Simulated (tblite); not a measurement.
Nudged elastic band, with input and output: C₄H₈OS₂

The run: nudged elastic band of C₄H₈OS₂. Method and program: GFN2-xTB climbing-image nudged elastic band, gas phase (tblite 0.8.0).

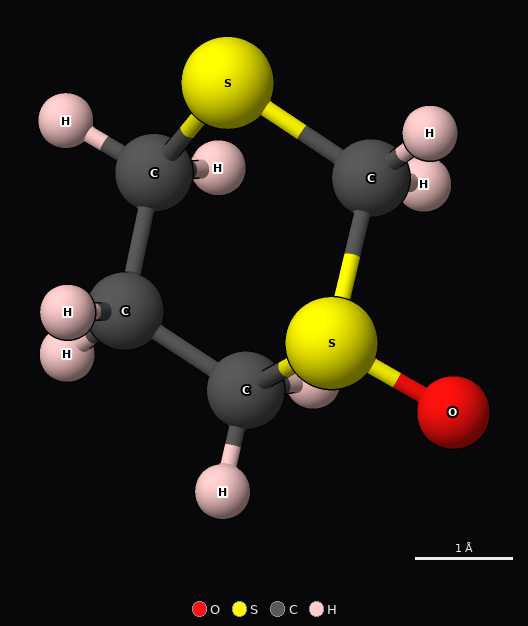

Fig. 1: The structure (ball-and-stick view, seen at a tilt).

**Input**
```
{"job": {"xc": "GFN2-xTB", "basis": "xTB", "kind": "neb"}, "charge": 0, "multiplicity": 1}
O      1.417363    -2.566230     0.005560
S      0.891817    -1.402561     0.714691
C     -0.733416    -1.034238    -0.104600
C     -1.319873     0.278477     0.381379
C     -0.551576     1.486675    -0.132243
S      1.118057     1.603316     0.588575
C      1.776821     0.053056    -0.041070
H     -1.377208    -1.872897     0.159276
H     -0.569203    -1.046162    -1.182069
H     -2.356544     0.358319     0.041117
H     -1.323649     0.291176     1.473638
H     -1.047287     2.412718     0.154631
H     -0.448048     1.460322    -1.218306
H      2.818686    -0.012455     0.263515
H      1.699646    -0.001527    -1.126004
```

The first line tells a small driver script what to run in tblite; the rest is the geometry in Å.

Run on 1 CPU thread, shared host.

Command:
```bash
OMP_NUM_THREADS=1 python <driver script> task.json out
```

**The program's output**
```
image   E - E0 / eV
  0       0.0000
  1       0.1461
  2       0.4293
  3       0.2988
  4       0.1857
  5       0.1587
  6       0.1424
```

**Key numbers**

```tsv
quantity	value
outcome	converged
forward barrier	0.429 eV
wall time	6 s
peak memory	0.2 GiB
```

Hardware: one thread of Arm Neoverse N1. The machine was shared with other jobs.
